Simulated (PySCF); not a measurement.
# C7H15FSi2: single-point calculation

The run: single-point calculation of C7H15FSi2. Method and program: PBE0/6-31G* single-point energy, gas phase (PySCF 2.14.0).

The geometry comes from this level: GFN2-xTB.

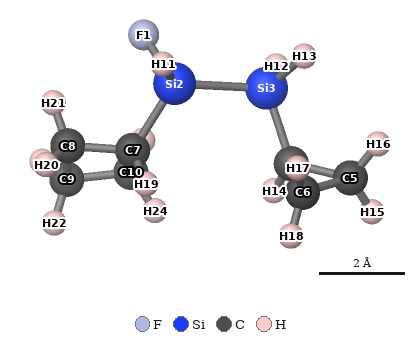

*The input geometry (ball-and-stick view, seen at a tilt; atoms are numbered from 1 in the order of the input).*

**The input**
```
{"job": {"xc": "PBE0", "basis": "6-31G*", "kind": "sp"}, "charge": 0, "multiplicity": 1}
F      1.039582    -2.794656     0.223510
Si     0.465815    -1.422199     0.877671
Si    -1.760538    -1.276387     0.289450
C     -2.215475     0.522909    -0.047812
C     -3.550785     1.060789     0.377373
C     -2.318289     1.480773     1.105974
C      1.541922    -0.031047     0.155689
C      3.061668    -0.277240     0.048093
C      3.028382     0.226298    -1.400295
C      1.495246     0.173230    -1.373716
H      0.831956    -1.618424     2.282893
H     -2.140743    -2.052358    -0.902270
H     -2.624510    -1.756629     1.380987
H     -1.821860     0.951248    -0.963009
H     -4.043811     1.781594    -0.258473
H     -4.233878     0.391150     0.877382
H     -2.163640     1.097910     2.104356
H     -1.962104     2.492286     0.974569
H      1.345505     0.912434     0.668211
H      3.685543     0.286139     0.739598
H      3.324525    -1.330743     0.118725
H      3.413301     1.239495    -1.503814
H      3.513763    -0.410959    -2.136880
H      0.979496     1.067461    -1.720831
H      1.097993    -0.688929    -1.908248
```

The first line tells a small driver script what to run in PySCF; the rest is the geometry in Å.

Machine: 1 CPU thread, shared host.

Run as:
```bash
OMP_NUM_THREADS=1 python <driver script> task.json out
```

**Log**
```
coarse grid: 21240 points
cycle   1  E = -953.8666907034  dE =  1.129e+00  |g| = 7.067e-01  |ddm| = 4.359e+00
cycle   2  E = -953.7731836159  dE =  9.351e-02  |g| = 1.011e+00  |ddm| = 1.708e+00
cycle   3  E = -953.9754356411  dE = -2.023e-01  |g| = 7.045e-02  |ddm| = 1.048e+00
cycle   4  E = -953.9761007826  dE = -6.651e-04  |g| = 4.105e-02  |ddm| = 1.049e-01
cycle   5  E = -953.9764829094  dE = -3.821e-04  |g| = 6.135e-03  |ddm| = 4.512e-02
cycle   6  E = -953.9764913047  dE = -8.395e-06  |g| = 1.906e-03  |ddm| = 8.267e-03
final grid: 194496 points
cycle   7  E = -953.8887327660  dE = -3.756e-05  |g| = 1.087e-02  |ddm| = 2.772e-02
cycle   8  E = -953.8887103570  dE =  2.241e-05  |g| = 1.440e-02  |ddm| = 2.647e-02
cycle   9  E = -953.8887649463  dE = -5.459e-05  |g| = 6.668e-04  |ddm| = 1.510e-02
cycle  10  E = -953.8887650277  dE = -8.142e-08  |g| = 2.878e-04  |ddm| = 8.142e-04
cycle  11  E = -953.8887650443  dE = -1.659e-08  |g| = 4.936e-05  |ddm| = 2.934e-04
cycle  12  E = -953.8887650447  dE = -4.266e-10  |g| = 2.265e-05  |ddm| = 6.849e-05
```

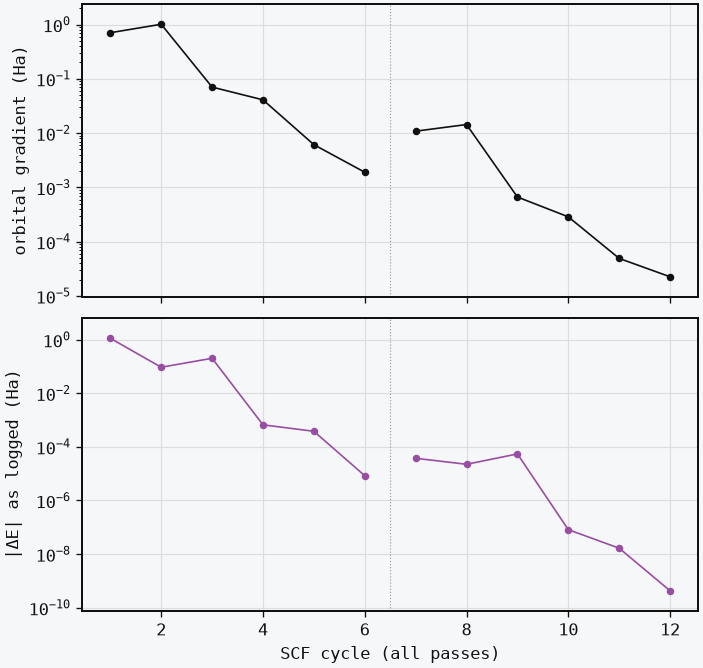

*Convergence of the self-consistent field: orbital gradient and size of the energy change against the SCF cycle. The dotted line marks the change from a coarse to the final integration grid.*

The first 6 cycles use a coarse grid, the final grid takes over at cycle 7, and the field converges after 12 cycles in all.

```
converged SCF energy = -953.8887650447
```

**Summary**

```csv
quantity,value
outcome,converged
total energy,−953.888765 hartree
HOMO,−7.33 eV
LUMO,−0.13 eV
dipole moment,2.51 D
wall time,18 s
peak memory,0.72 GiB
```

Hardware: one thread of Arm Neoverse V1. The machine was shared with other jobs.
